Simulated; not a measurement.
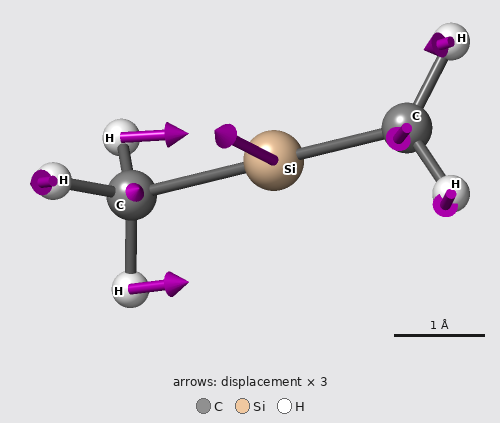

A relaxation of C2H5Si (charge +1). The starting structure is drawn; purple arrows show the displacements, magnified 3 times. The two geometries are superimposed by the best rigid fit.

The picture is a ball-and-stick view, seen at a tilt.

Computed with RKS PBE0-D4/def2-TZVP. Settings: force threshold 0.005 eV/Å; at most 200 steps.

Q: Atoms of which element are displaced furthest, and by how much?

A: Silicon: up to 0.41 Å, against 0.26 Å for hydrogen.

Q: What did the optimiser do to the structure, and how much energy did it gain?

A: Over 20 accepted moves (23 points after the start) the energy falls by 3.94 kcal/mol. The largest force component goes from 1.4 to 0.0044 eV/Å. The line search rejected the trial steps at points 4, 10, 22 of the run, counted from 0. The atom that moves furthest after the best rigid fit is the Si atom (0.41 Å). By element the largest moves are Si 0.41 Å, H 0.26 Å, C 0.20 Å. Some distances before and after: C–Si 1.738 → 1.687 Å, C–Si 1.857 → 1.826 Å, C–H 1.098 → 1.090 Å. Bond angles that change, for instance: C–Si–C 179.8° → 149.2°, Si–C–H 110.8° → 107.2°, H–C–H 108.0° → 110.9°.

Run time: the PBE0-D4/def2-TZVP relaxation behind this (8 atoms in its input) took 44 s (wall time) on 2 threads of Arm Neoverse V2. Launch command: `dft run in.yaml --threads 2 --pin off --events-out ev --progress --plain --max-ram 4352MiB`. The host was shared with other jobs. The program was a development build.
